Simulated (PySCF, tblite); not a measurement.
**C5H8BF3O: geometry, infrared bands and NMR shifts**

Wanted: the infrared bands and NMR shifts of C5H8BF3O (`CO[C@H](F)/C=C/CB(F)F`), by calculation.

Computed with tblite 0.8.0 and PySCF 2.14.0, with density-fitted response routines of our own, on a single molecule in the gas phase. Atoms are numbered from 0 throughout.

**1. The starting structure**

18 atoms, charge 0, multiplicity 1; geometry from: force field or distance geometry start.

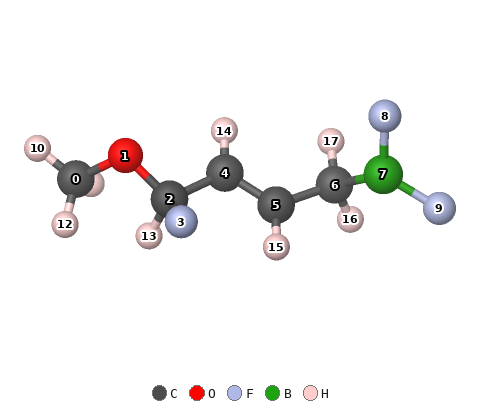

The starting geometry (carbon dark grey, oxygen red, fluorine light blue, boron green, hydrogen pink), atoms numbered; sticks join atoms by distance.

**2. Relaxing the molecule with GFN2-xTB**

What the job is given:

```
{"job": {"kind": "relax", "xc": "GFN2-xTB", "basis": "xTB"}, "charge": 0, "multiplicity": 1}
C      3.393200     0.132600     0.002800
O      2.239600     0.976000    -0.010400
C      1.313900     0.277900    -0.763000
F      1.026400     1.037700    -1.911700
C      0.080400     0.028800     0.043100
C     -1.026200    -0.302100    -0.660100
C     -2.323100    -0.579600     0.005500
B     -3.460000     0.422100    -0.474300
F     -3.581400     1.661400     0.241400
F     -4.661800    -0.226600    -1.015300
H      4.211300     0.566200     0.580300
H      3.099500    -0.814000     0.510900
H      3.668900    -0.145700    -1.018000
H      1.830100    -0.661700    -1.076500
H      0.068400     0.117700     1.123600
H     -1.010000    -0.378300    -1.737800
H     -2.609300    -1.622000    -0.228700
H     -2.268700    -0.484100     1.111600
```

Launch:

```
$ OMP_NUM_THREADS=1 python probes_run.py task.json out
```

One launch serves the whole session: the jobs run in the order shown.

The log of the run:

```text
step      E/eV     max force
  0    -933.21097    3.710
  1    -933.77429    2.559
  2    -933.99145    4.309
  3    -934.20822    0.942
  4    -934.27673    0.546
  5    -934.35303    0.899
  6    -934.38523    0.754
  7    -934.43718    0.393
  8    -934.46504    0.429
  9    -934.48828    0.323
 10    -934.50459    0.316
 11    -934.51872    0.264
 12    -934.52803    0.247
 13    -934.53509    0.277
 14    -934.54242    0.286
 15    -934.54974    0.225
 16    -934.55467    0.132
 17    -934.55711    0.134
 18    -934.55849    0.098
 19    -934.55973    0.076
 20    -934.56116    0.079
 21    -934.56267    0.099
 22    -934.56438    0.128
 23    -934.56672    0.149
 24    -934.57005    0.170
 25    -934.57409    0.171
 26    -934.57804    0.156
 27    -934.58138    0.133
 28    -934.58460    0.113
 29    -934.58849    0.138
 30    -934.59256    0.152
 31    -934.59637    0.135
 32    -934.60034    0.158
 33    -934.60431    0.160
 34    -934.60530    0.364
 35    -934.61087    0.175
 36    -934.61387    0.130
 37    -934.62025    0.168
 38    -934.62410    0.170
 39    -934.62905    0.172
 40    -934.63348    0.146
 41    -934.63638    0.127
 42    -934.63950    0.138
 43    -934.64365    0.192
 44    -934.64908    0.207
 45    -934.65498    0.252
 46    -934.66236    0.231
 47    -934.66865    0.239
 48    -934.67539    0.200
 49    -934.67868    0.145
 50    -934.68240    0.133
 51    -934.68502    0.125
 52    -934.68893    0.124
 53    -934.69118    0.123
 54    -934.69365    0.103
 55    -934.69606    0.116
 56    -934.69896    0.134
 57    -934.70158    0.119
 58    -934.70429    0.124
 59    -934.70703    0.115
 60    -934.71005    0.109
 61    -934.71239    0.095
 62    -934.71458    0.097
 63    -934.71637    0.090
 64    -934.71826    0.092
 65    -934.71982    0.095
 66    -934.72116    0.069
 67    -934.72240    0.086
 68    -934.72364    0.065
 69    -934.72468    0.075
 70    -934.72557    0.076
 71    -934.72634    0.067
 72    -934.72701    0.066
 73    -934.72759    0.062
 74    -934.72817    0.059
 75    -934.72872    0.049
 76    -934.72932    0.055
 77    -934.72987    0.055
 78    -934.73030    0.040
 79    -934.73061    0.039
 80    -934.73092    0.044
 81    -934.73133    0.059
 82    -934.73193    0.071
 83    -934.73276    0.073
 84    -934.73365    0.070
 85    -934.73440    0.049
 86    -934.73492    0.042
 87    -934.73529    0.040
 88    -934.73553    0.039
 89    -934.73578    0.027
 90    -934.73592    0.017
 91    -934.73599    0.016
 92    -934.73605    0.018
 93    -934.73614    0.020
 94    -934.73625    0.025
 95    -934.73635    0.026
 96    -934.73644    0.018
 97    -934.73652    0.018
 98    -934.73659    0.019
 99    -934.73665    0.017
100    -934.73669    0.017
101    -934.73673    0.016
102    -934.73677    0.018
103    -934.73682    0.025
104    -934.73689    0.024
105    -934.73695    0.023
106    -934.73705    0.023
107    -934.73722    0.030
108    -934.73753    0.035
109    -934.73799    0.058
110    -934.73852    0.076
111    -934.73922    0.063
112    -934.74015    0.064
113    -934.74100    0.057
114    -934.73547    0.570
115    -934.74176    0.057
116    -934.74198    0.042
117    -934.74234    0.076
118    -934.74260    0.091
119    -934.74306    0.077
120    -934.74369    0.056
121    -934.74418    0.060
122    -934.74446    0.055
123    -934.74280    0.358
124    -934.74472    0.032
125    -934.74489    0.029
126    -934.74039    0.496
127    -934.74514    0.024
128    -934.74529    0.021
129    -934.74475    0.244
130    -934.74562    0.019
131    -934.74578    0.025
132    -934.74563    0.179
133    -934.74602    0.031
134    -934.74612    0.037
135    -934.74629    0.118
136    -934.74645    0.039
137    -934.74656    0.021
138    -934.74671    0.028
139    -934.74677    0.037
140    -934.74684    0.017
141    -934.74693    0.039
142    -934.74692    0.085
143    -934.74718    0.033
144    -934.74736    0.038
145    -934.74360    0.504
146    -934.74777    0.063
147    -934.74797    0.050
148    -934.74448    0.543
149    -934.74845    0.031
150    -934.74875    0.031
151    -934.74525    0.584
152    -934.74929    0.034
153    -934.74965    0.035
154    -934.74681    0.584
155    -934.75036    0.037
156    -934.75081    0.055
157    -934.74828    0.572
158    -934.75163    0.054
159    -934.75209    0.067
160    -934.75122    0.440
161    -934.75303    0.061
162    -934.75344    0.071
163    -934.75369    0.293
164    -934.75451    0.065
165    -934.75489    0.053
166    -934.75583    0.195
167    -934.75661    0.041
168    -934.75726    0.048
169    -934.75473    0.380
170    -934.75829    0.086
171    -934.75885    0.086
172    -934.75823    0.365
173    -934.76006    0.044
174    -934.76052    0.043
175    -934.76091    0.172
176    -934.76145    0.047
177    -934.76166    0.032
178    -934.76204    0.033
179    -934.76217    0.036
180    -934.76238    0.028
181    -934.76260    0.030
182    -934.76285    0.031
183    -934.76310    0.030
184    -934.76332    0.024
185    -934.76346    0.028
186    -934.76353    0.018
187    -934.76362    0.018
188    -934.76375    0.021
189    -934.76384    0.018
190    -934.76390    0.018
191    -934.76395    0.017
192    -934.76400    0.013
193    -934.76406    0.014
194    -934.76412    0.020
195    -934.76421    0.025
196    -934.76439    0.029
197    -934.76468    0.035
198    -934.76505    0.046
199    -934.76542    0.055
200    -934.76576    0.054
201    -934.76612    0.050
202    -934.76590    0.147
203    -934.76688    0.066
204    -934.76724    0.072
205    -934.76794    0.083
206    -934.76828    0.050
207    -934.76859    0.039
208    -934.76921    0.048
209    -934.76940    0.044
210    -934.76958    0.040
211    -934.76972    0.027
212    -934.76989    0.027
213    -934.76996    0.023
214    -934.77006    0.016
215    -934.77013    0.015
216    -934.77018    0.013
217    -934.77022    0.012
218    -934.77025    0.012
219    -934.77029    0.019
220    -934.77033    0.014
221    -934.77036    0.014
222    -934.77040    0.018
223    -934.77044    0.018
224    -934.77049    0.016
225    -934.77055    0.018
226    -934.77062    0.020
227    -934.77072    0.024
228    -934.77085    0.031
229    -934.77102    0.033
230    -934.77119    0.025
231    -934.77130    0.020
232    -934.77139    0.020
233    -934.77148    0.022
234    -934.77157    0.020
235    -934.77164    0.017
236    -934.77168    0.015
237    -934.77171    0.013
238    -934.77174    0.013
239    -934.77179    0.018
240    -934.77187    0.023
241    -934.77197    0.030
242    -934.77206    0.025
243    -934.77213    0.016
244    -934.77219    0.015
245    -934.77225    0.019
246    -934.77230    0.017
247    -934.77234    0.015
248    -934.77236    0.012
249    -934.77237    0.013
250    -934.77239    0.013
251    -934.77241    0.012
252    -934.77242    0.011
253    -934.77243    0.009
```

Run time: 1.8 s. Hardware: 1 thread of Arm Neoverse V1, shared host; peak memory 0.18 GiB.

The steps of the relaxation: (not every step is listed)

| step | energy from step 0 (eV) | largest force (eV/Å) |
| --- | --- | --- |
| 0 | 0.0000 | 3.7102 |
| 1 | -0.5633 | 2.5589 |
| 2 | -0.7805 | 4.3085 |
| 3 | -0.9973 | 0.9424 |
| 4 | -1.0658 | 0.5459 |
| 5 | -1.1421 | 0.8991 |
| 6 | -1.1743 | 0.7541 |
| 7 | -1.2262 | 0.3931 |
| 8 | -1.2541 | 0.4287 |
| 32 | -1.3894 | 0.1580 |
| 56 | -1.4880 | 0.1341 |
| 80 | -1.5199 | 0.0436 |
| 104 | -1.5259 | 0.0235 |
| 128 | -1.5343 | 0.0213 |
| 152 | -1.5383 | 0.0337 |
| 176 | -1.5505 | 0.0472 |
| 200 | -1.5548 | 0.0536 |
| 224 | -1.5595 | 0.0159 |
| 248 | -1.5614 | 0.0117 |
| 249 | -1.5614 | 0.0129 |
| 250 | -1.5614 | 0.0134 |
| 251 | -1.5614 | 0.0116 |
| 252 | -1.5615 | 0.0110 |
| 253 | -1.5615 | 0.0093 |

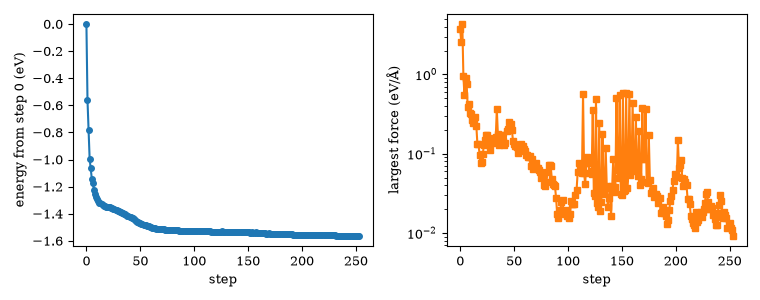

Energy and largest force along the relaxation.

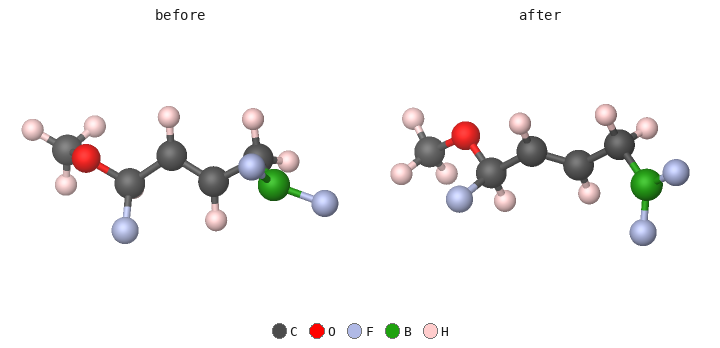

Before and after, at one scale.

Close pairs (by a distance rule), those that changed most:

| bond | before (Å) | after (Å) | change (Å) |
| --- | --- | --- | --- |
| B7–F9 | 1.469 | 1.314 | -0.155 |
| B7–F8 | 1.436 | 1.316 | -0.120 |
| C4–C5 | 1.352 | 1.322 | -0.030 |
| C6–H17 | 1.112 | 1.091 | -0.020 |
| C0–H11 | 1.114 | 1.096 | -0.018 |
| C0–O1 | 1.429 | 1.416 | -0.013 |
| C5–C6 | 1.484 | 1.496 | +0.013 |
| O1–C2 | 1.382 | 1.371 | -0.011 |

The final coordinates are the input of the step that follows.

**3. Harmonic vibrations with GFN2-xTB**

What the job is given:

```
{"job": {"kind": "ir", "xc": "GFN2-xTB", "basis": "xTB"}, "charge": 0, "multiplicity": 1}
C      3.556296    -0.115851    -0.228145
O      2.262923     0.037990     0.327039
C      1.283130     0.334257    -0.584920
F      1.507368     1.613449    -1.106306
C     -0.052773     0.317614     0.089196
C     -1.080060    -0.393381    -0.343174
C     -2.429257    -0.403281     0.304061
B     -3.595600     0.102709    -0.640777
F     -4.782156     0.427499    -0.172642
F     -3.487819     0.206708    -1.946228
H      4.212793    -0.363732     0.602018
H      3.566370    -0.925680    -0.966072
H      3.893047     0.809829    -0.702485
H      1.313000    -0.328973    -1.469312
H     -0.113650     0.944347     0.965990
H     -0.985113    -1.007124    -1.229031
H     -2.667173    -1.431287     0.599032
H     -2.410086     0.181224     1.225340
```

The log of the run:

```text
mode    cm-1     km/mol
  1      19.0      0.91
  2      22.9      0.91
  3      56.8      0.67
  4      71.5      1.46
  5     103.4      6.91
  6     173.9      2.02
  7     185.3      0.78
  8     200.1      5.02
  9     279.5      3.48
 10     302.7      4.48
 11     382.7     19.08
 12     396.4      9.73
 13     432.6     31.75
 14     496.7      9.19
 15     543.6     12.21
 16     569.3      3.10
 17     733.5     27.57
 18     785.6      0.48
 19     812.4     81.71
 20     898.1    197.24
 21     995.1     29.60
 22    1003.7     34.41
 23    1046.0      7.81
 24    1091.2     68.56
 25    1116.8     30.65
 26    1132.7      1.91
 27    1141.1    101.58
 28    1168.0     14.52
 29    1188.6     32.33
 30    1229.6     72.97
 31    1271.7    369.48
 32    1275.3     61.90
 33    1297.6    132.08
 34    1302.0    309.57
 35    1332.1     14.37
 36    1399.4      0.70
 37    1430.1     13.55
 38    1461.4      5.82
 39    1477.4      5.87
 40    1731.9     32.09
 41    2817.3     67.97
 42    2926.8     43.84
 43    2934.0     11.68
 44    2961.6     25.88
 45    2998.3     10.64
 46    3040.8     13.20
 47    3065.3     22.27
 48    3098.5     20.53
```

It took 0.65 s on 1 thread of Arm Neoverse V1, shared host; peak memory 0.18 GiB.

Which atoms move in the most intense modes:

| cm⁻¹ | km/mol | atoms |
| --- | --- | --- |
| 812 | 81.7 | C6 30 %, H16 18 %, H17 18 %, B7 18 % |
| 898 | 197.2 | C2 64 %, F3 26 % |
| 1091 | 68.6 | O1 29 %, C0 19 %, C2 12 %, C4 12 % |
| 1141 | 101.6 | C2 27 %, H13 21 %, O1 19 %, C4 13 % |
| 1230 | 73.0 | H14 25 %, B7 17 %, H17 13 %, H13 12 % |
| 1272 | 369.5 | B7 46 %, C6 13 % |
| 1298 | 132.1 | H13 67 %, B7 16 % |
| 1302 | 309.6 | B7 38 %, H13 30 % |

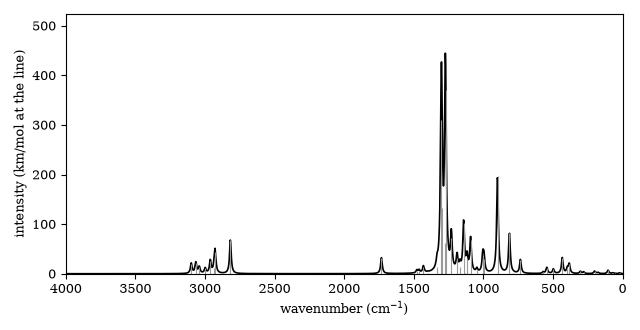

The infrared spectrum from these modes, unscaled. Lines are broadened to a width of 14 cm⁻¹ (Lorentzian).

[end of part 1 of 2]
